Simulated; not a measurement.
# CH3BrFGaO (SMILES [OH][Ga]([F])[CH2]Br): what the fields show

The calculation's input:

```
crystal:
  periodic: [false, false, false]
  atoms:
    - {symbol: O, position_ang: [-0.132437, 1.204596, 1.803039]}
    - {symbol: Ga, position_ang: [0.437908, -0.137240, 0.804137]}
    - {symbol: F, position_ang: [1.551239, -1.199853, 1.634353]}
    - {symbol: C, position_ang: [-0.039493, -0.525410, -1.056133]}
    - {symbol: Br, position_ang: [-1.284148, 0.818082, -1.708548]}
    - {symbol: H, position_ang: [-0.742874, 1.780435, 1.334637]}
    - {symbol: H, position_ang: [0.829586, -0.504667, -1.710937]}
    - {symbol: H, position_ang: [-0.527681, -1.492943, -1.156348]}
basis:
  gaussian: {orbitals: def2-TZVPP}
hamiltonian: {xc: pbe0, dispersion: d4}
output: {orbitals: {seedname: orbitals}}
```

Launched as:

```sh
dft run in.yaml --threads 4 --pin off --events-out ev --progress --plain --max-ram 10444MiB
```

Geometry: PBE0-D4/def2-TZVP.

Method: RKS PBE0-D4/def2-TZVPP.

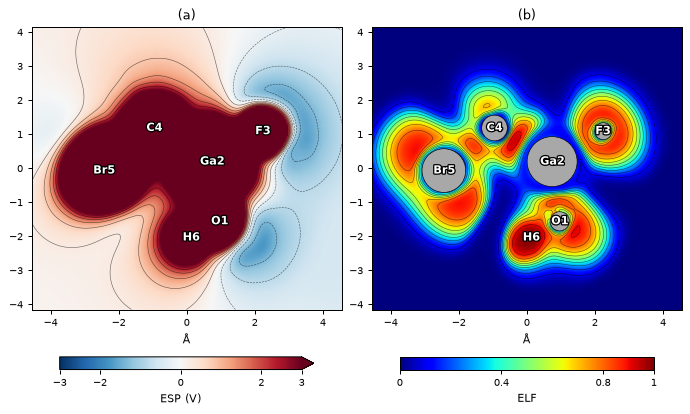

Figure 1. (a) molecular electrostatic potential; (b) electron localisation function on the plane of atoms Ga2, O1 and H6. Grey discs cover the atomic cores in the ELF map.

**Interpret the plot.**

The section cuts through O, Ga, F, C, Br and H sites. Ga–F (1.75 Å): the ELF peaks at about 0.80 in the valence shell of F, 0.5 Å from its nucleus, and is about 0.20 at the midpoint. Ga–O (1.77 Å): the ELF peaks at about 0.85 in the valence shell of O, 0.6 Å from its nucleus, and is about 0.25 at the midpoint. C–Br (1.94 Å): the ELF peaks at about 0.85 between the atoms (localised, covalent bonding). C–Ga (1.96 Å): the ELF peaks at about 0.95 in the valence shell of C, 0.6 Å from its nucleus, and is about 0.55 at the midpoint. O–H (0.96 Å): the ELF climbs to about 1 towards the hydrogen, as it does in any bond to H; an ordinary covalent bond to hydrogen. The ELF also peaks beside O1, Br5 and F3, away from the bonds: lone-pair regions. In this plane, outside the dense part of the molecule, the potential is most negative (−1.7 V) near O1.

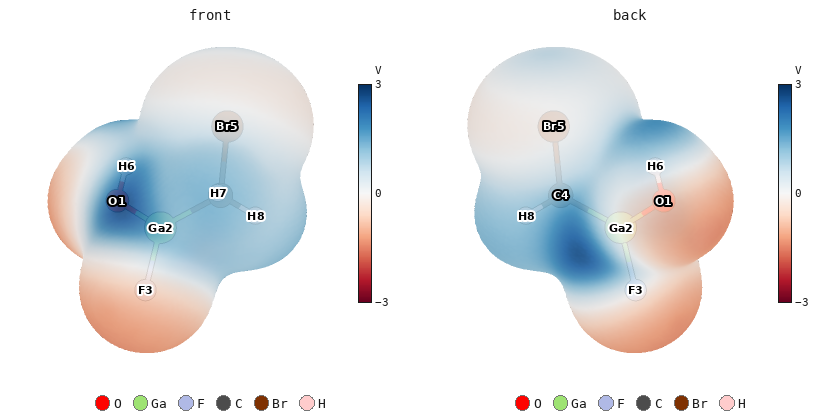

Figure 2. The molecular electrostatic potential painted on the density surface at 0.001 e/bohr³, seen from the front and from behind; red is negative and blue positive.

**Describe the electrostatic potential map.**

The most negative region (about −1.3 V) lies over O1 and F3, the most positive (about +2.5 V) over Ga2. Br5 shows a σ-hole: about +0.7 V at the tip opposite its bond, against about 0.0 V on its flanks.

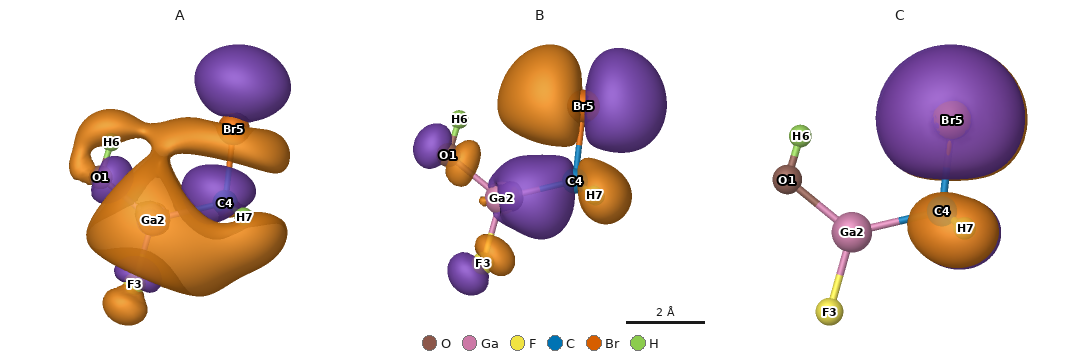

Figure 3. Three frontier orbitals at ±0.06 Å⁻³ᐟ² (orange and purple are the two phases), in no order.

**Which picture is the HOMO−1, the HOMO and the LUMO?**

C is the HOMO−1 (−8.53 eV). Its weight (Hirshfeld) is mainly on Br5 (about 90 %) and C4 (about 5 %); largely a lone pair of Br5. B is the HOMO (−8.14 eV). Its weight (Hirshfeld) is mainly on Br5 (about 70 %), C4 (about 15 %) and Ga2 (about 10 %); largely a lone pair of Br5. A is the LUMO (−1.12 eV). Its weight (Hirshfeld) is mainly on Ga2 (about 35 %), Br5 (about 25 %), C4 (about 20 %) and F3 (about 5 %).

**What is the HOMO–LUMO gap?**

7.02 eV between the orbital energies.

Timing: the PBE0-D4/def2-TZVPP single point behind this (8 atoms in its input) took 4.3 s of wall time on 4 threads of Arm Neoverse V1. The host was shared with other jobs. The program was a development build.
